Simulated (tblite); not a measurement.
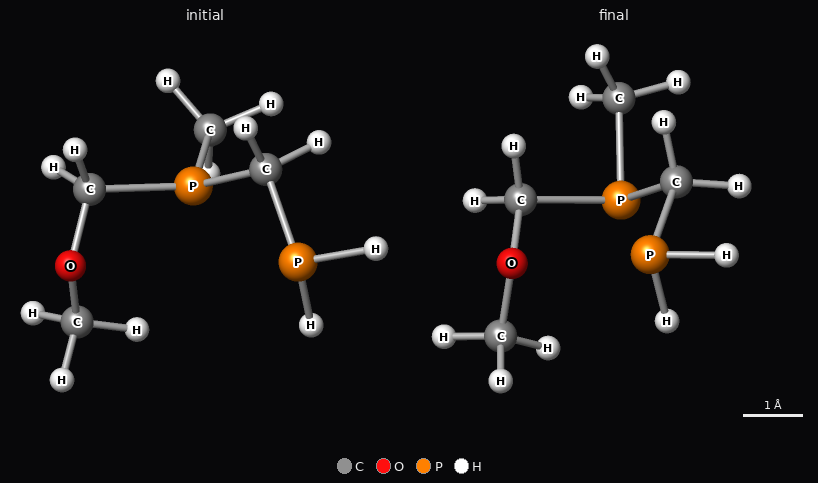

The structure of C4H12OP2 before (left) and after (right) a relaxation, at one scale.

A ball-and-stick model, seen from a free direction.

Theory: tblite 0.8.0, GFN2-xTB geometry optimisation, gas phase. 

**Describe what moved and what it gained.**

An H atom moves most after the best rigid fit: 1.44 Å. By element the largest moves are H 1.44 Å, P 0.97 Å, C 0.59 Å, O 0.56 Å. Among the contacts that change: O–P 4.051 → 2.654 Å, H–P 1.472 → 1.404 Å, H–P 1.446 → 1.396 Å, C–H 1.124 → 1.088 Å. Bond angles that change, for instance: C–P–C 115.8° → 95.7°, C–P–H 112.1° → 95.0°, C–P–C 114.4° → 97.5°. Over 145 geometry steps the energy falls by 49.7 kcal/mol.

Run time: the GFN2-xTB geometry optimisation behind this (19 atoms in its input) took 1.9 s (wall time) on one thread of Arm Neoverse N1, with a peak memory of 0.18 GiB. The host was shared with other jobs.
